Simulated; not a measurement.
C$_{4}$H$_{9}$FSi: several calculations on one system

## 1. Relaxation

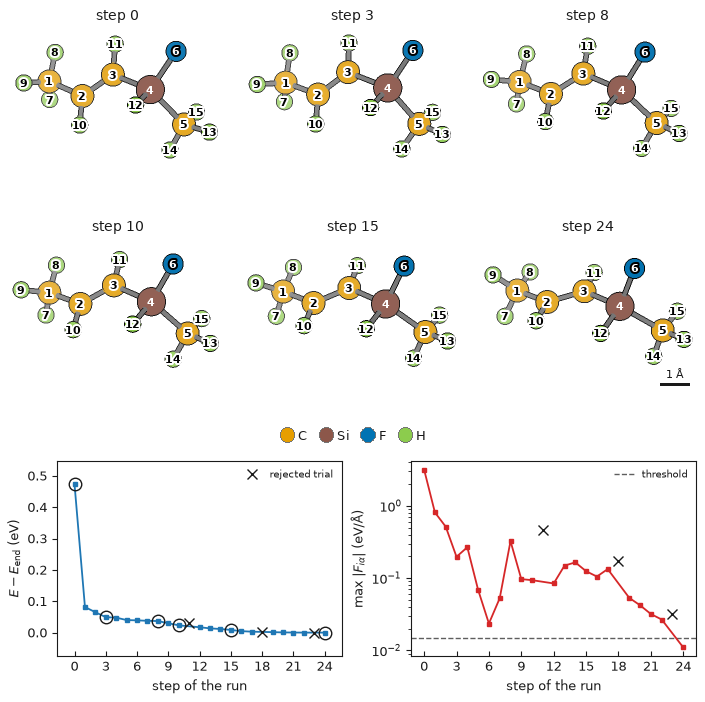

Frames of a relaxation of C₄H₉FSi, marked on the history of the run. Style: ball-and-stick. Shown at a tilt.

The run was meant to prepare an end point of a later path (torsion) calculation, from a guessed geometry; whether the relaxed structure still is that end point isn't judged here.

Computed with RKS PBE/STO-3G. (no spin polarisation; force threshold 0.015 eV/Å; at most 40 steps)

### What happens along the run?

The energy falls by 0.472 eV in 21 accepted moves (24 points after the start). Largest force component: 3.2 eV/Å at the start, 0.011 eV/Å at the end. The line search rejected the trial steps at points 11, 18, 23 of the run, counted from 0. The atom that moves furthest after the best rigid fit is H11 (0.98 Å). Largest moves by element: H 0.98 Å, F 0.67 Å, C 0.35 Å, Si 0.21 Å. Some distances before and after: C1–H9 1.035 → 1.110 Å, C5–H14 1.049 → 1.103 Å, C1–H8 1.063 → 1.106 Å, C2–H10 1.073 → 1.109 Å. Among the angles between lasting bonds that change: H7–C1–H9 113.0° → 107.1°, C3–Si4–H12 113.9° → 108.0°, Si4–C3–H11 113.6° → 119.0°. Among other motions, groups turn about C3–Si4 by about 55°. From step 0 to 3: F6 moves most (0.23 Å), energy −0.423 eV. From step 3 to 8: H10 moves most (0.27 Å), energy −0.012 eV. From step 8 to 10: H10 moves most (0.16 Å), energy −0.014 eV. From step 10 to 15: H11 moves most (0.30 Å), energy −0.015 eV. From step 15 to 24: H atoms move most (0.28 Å), energy −0.009 eV.

Limits of the set-up: STO-3G is a minimal basis, so the numbers are rough.

## 2. Relaxation

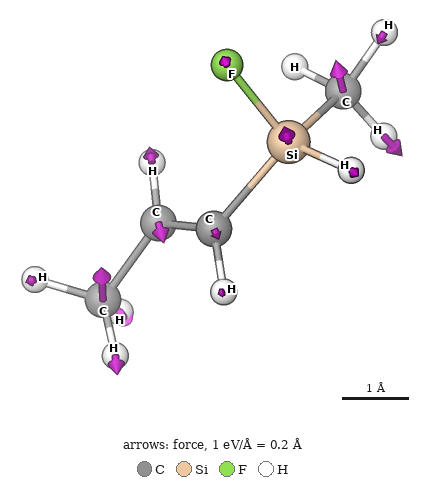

Starting geometry of C₄H₉FSi with the computed forces as purple arrows. The picture is a ball-and-stick view, seen from a free direction.

The run was meant to prepare an end point of a later path (torsion) calculation, from a guessed geometry; whether the relaxed structure still is that end point isn't judged here.

Method: RKS PBE/STO-3G.

Input file:
```yaml
crystal:
  periodic: [false, false, false]
  atoms:
    - { symbol: C, position_ang: [0.8423, -2.6362, -0.1324] }
    - { symbol: C, position_ang: [0.6933, -1.1061, -0.2613] }
    - { symbol: C, position_ang: [0.0998, -0.3191, 0.6593] }
    - { symbol: Si, position_ang: [0.0462, 1.5209, 0.6156] }
    - { symbol: C, position_ang: [1.76372, 2.17312, 0.13252] }
    - { symbol: F, position_ang: [-0.93537, 1.91945, -0.62826] }
    - { symbol: H, position_ang: [0.3017, -3.0623, -0.9793] }
    - { symbol: H, position_ang: [0.3902, -2.9469, 0.7785] }
    - { symbol: H, position_ang: [1.8476, -2.882, -0.1283] }
    - { symbol: H, position_ang: [1.1256, -0.6714, -1.1419] }
    - { symbol: H, position_ang: [-0.2965, -0.7514, 1.5974] }
    - { symbol: H, position_ang: [-0.42993, 2.11525, 1.8267] }
    - { symbol: H, position_ang: [1.75743, 3.29683, -0.01787] }
    - { symbol: H, position_ang: [2.48062, 1.95036, 0.8655] }
    - { symbol: H, position_ang: [2.11077, 1.74836, -0.82602] }
basis:
  gaussian: { orbitals: STO-3G }
hamiltonian:
  xc: pbe
relax:
  f_tol: 0.015
  max_steps: 40
```

Run as
```bash
dft run input.yaml --threads 1 --pin off --max-ram 2048MiB --backend cpu --events-out ev --progress --plain --runs-dir out
```

> Is this structure relaxed? If not, where do the atoms go?

It isn't relaxed: the largest force vector, on C1, is 3.77 eV/Å. The final displacements have little in common with the starting forces (cosine between the two patterns 0.00). The energy falls by 10.6 kcal/mol in 28 accepted moves (33 points after the start). Largest force component: 3.2 eV/Å at the start, 0.0075 eV/Å at the end. The line search rejected the trial steps at points 10, 11, 21, 24, 25 of the run, counted from 0. The atom that moves furthest after the best rigid fit is H10 (0.77 Å). By element the largest moves are H 0.77 Å, F 0.58 Å, C 0.28 Å, Si 0.06 Å. Near-neighbour distances that change, for instance: C1–H9 1.035 → 1.110 Å, C5–H14 1.049 → 1.103 Å, C1–H8 1.063 → 1.106 Å, Si4–H12 1.431 → 1.467 Å. Among the angles between lasting bonds that change: H7–C1–H9 113.0° → 107.1°, C3–Si4–H12 113.9° → 108.6°, C2–C1–H7 105.9° → 110.7°. Among other motions, groups turn about C3–Si4 by about 40°. The run took 62 s on 1 thread of Intel(R) Xeon(R) 6975P-C (Granite Rapids) (shared host), peak memory 0.15 GiB.

Limits of the set-up: STO-3G is a minimal basis, so the numbers are rough.

## 3. Path

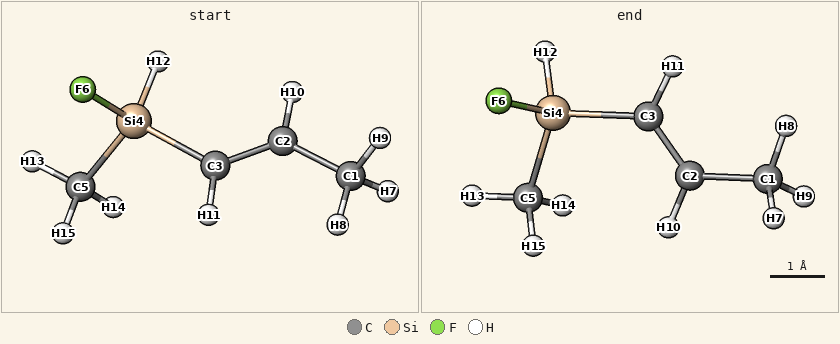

The two relaxed end points of a path for C₄H₉FSi. A ball-and-stick model, seen at a tilt.

These are results of an electronic-structure code, RKS PBE/STO-3G, not measurements.

Input
```yaml
crystal:
  periodic: [false, false, false]
  atoms:
    - { symbol: C, position_ang: [0.925892, -2.673846, -0.065386] }
    - { symbol: C, position_ang: [0.942033, -1.142372, -0.064061] }
    - { symbol: C, position_ang: [-0.034604, -0.35284, 0.428885] }
    - { symbol: Si, position_ang: [0.031196, 1.518288, 0.396582] }
    - { symbol: C, position_ang: [-1.498431, 2.219776, -0.462807] }
    - { symbol: F, position_ang: [0.113549, 2.110061, 1.940538] }
    - { symbol: H, position_ang: [0.993355, -3.066198, -1.101098] }
    - { symbol: H, position_ang: [0.0005, -3.061996, 0.398517] }
    - { symbol: H, position_ang: [1.796406, -3.075094, 0.493526] }
    - { symbol: H, position_ang: [1.846252, -0.69091, -0.519901] }
    - { symbol: H, position_ang: [-0.917293, -0.85009, 0.871544] }
    - { symbol: H, position_ang: [1.234428, 1.916873, -0.339359] }
    - { symbol: H, position_ang: [-1.475795, 3.322147, -0.487178] }
    - { symbol: H, position_ang: [-1.551384, 1.862635, -1.504875] }
    - { symbol: H, position_ang: [-2.428003, 1.912766, 0.044374] }
basis:
  gaussian: { orbitals: STO-3G }
hamiltonian:
  xc: pbe
neb:
  order_check: false
  images: 7
  f_tol: 0.05
  max_iterations: 60
  initial_path: idpp
  final_atoms:
    - { symbol: C, position_ang: [0.7208323, -2.56554286, -0.17116796] }
    - { symbol: C, position_ang: [0.19418365, -1.12784644, -0.13555716] }
    - { symbol: C, position_ang: [0.61142522, -0.16830787, 0.71551992] }
    - { symbol: Si, position_ang: [-0.03712748, 1.59059958, 0.75252185] }
    - { symbol: C, position_ang: [-1.09898463, 1.95189244, -0.76557625] }
    - { symbol: F, position_ang: [-0.92157255, 1.82861299, 2.13223958] }
    - { symbol: H, position_ang: [-0.10315083, -3.28902644, -0.00072891] }
    - { symbol: H, position_ang: [1.4945268, -2.72469628, 0.60248037] }
    - { symbol: H, position_ang: [1.16018037, -2.79819056, -1.16326699] }
    - { symbol: H, position_ang: [-0.58609261, -0.90618966, -0.89052104] }
    - { symbol: H, position_ang: [1.39332326, -0.44637494, 1.44660389] }
    - { symbol: H, position_ang: [1.10560817, 2.51042526, 0.77309145] }
    - { symbol: H, position_ang: [-1.47406447, 2.98884058, -0.7499615] }
    - { symbol: H, position_ang: [-0.50943438, 1.82410096, -1.6887511] }
    - { symbol: H, position_ang: [-1.97155181, 1.28090326, -0.82762515] }
```

Launched with:
```bash
dft run input.yaml --threads 1 --pin off --max-ram 2048MiB --backend cpu --events-out ev --progress --plain --runs-dir out
```

Q: What barrier does the band find between them, and by what path?

A: The energy climbs by 4.46 kJ/mol to image 4 and then falls by 2.93 kJ/mol, so the end point sits at +1.53 kJ/mol. The motion is a rotation about the C3–Si4 bond by about 135°. No bond forms or breaks between the ends. The band converged in 6 iterations. The largest component of the band force went from 0.93 to 0.034 eV/Å. The climbing image converged on the top of the path. Its vibrational analysis gives one imaginary mode (59i cm⁻¹), as a transition state must have.

Energies of the converged images:

| image | path (Å) | E (kJ/mol) |
| --- | --- | --- |
| 0 | 0.00 | 0.00 |
| 1 | 0.71 | 0.60 |
| 2 | 1.43 | 2.13 |
| 3 | 2.14 | 3.72 |
| 4 | 2.86 | 4.46 |
| 5 | 3.59 | 4.20 |
| 6 | 4.32 | 3.07 |
| 7 | 5.05 | 1.95 |
| 8 | 5.77 | 1.53 |

The geometry at the top of the path:

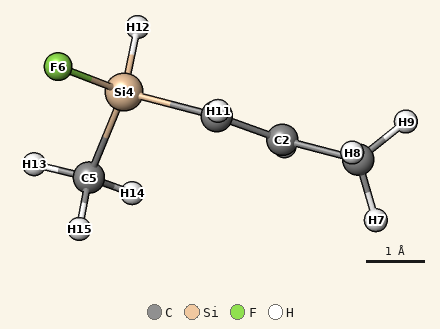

Limits of the set-up: STO-3G is a minimal basis, so the numbers are rough.

The run took 83 s on 1 thread of Intel(R) Xeon(R) 6975P-C (Granite Rapids) (shared host), peak memory 0.12 GiB.
